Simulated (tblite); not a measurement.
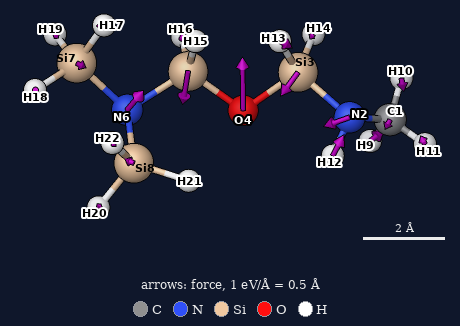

Starting geometry of CH$_{14}$N$_{2}$OSi$_{4}$ with the computed forces as purple arrows. Style: ball-and-stick. Shown at a tilt.

Theory: tblite, GFN2-xTB geometry optimisation, gas phase. 

> Is this structure relaxed? If not, where do the atoms go?

It isn't relaxed: the largest force vector, on the O atom, is 2.90 eV/Å. The final displacements have little in common with the starting forces (cosine between the two patterns 0.25). Over 219 geometry steps the energy falls by 167.8 kJ/mol. The atom that moves furthest after the best rigid fit is an H atom (1.98 Å). By element the largest moves are H 1.98 Å, O 1.12 Å, N 1.01 Å, Si 0.72 Å, C 0.52 Å. Near-neighbour distances that change, for instance: Si–Si 2.762 → 3.064 Å, O–Si 1.740 → 1.620 Å, O–Si 1.703 → 1.609 Å, N–Si 1.801 → 1.730 Å. Bond angles that change, for instance: Si–O–Si 106.7° → 143.2°, Si–N–Si 111.2° → 126.0°, C–N–Si 110.8° → 123.6°. Among other motions, groups turn about O–Si by about 50°. Cost: 2.4 s on 1 thread of Intel(R) Xeon(R) 6975P-C, on a shared host.
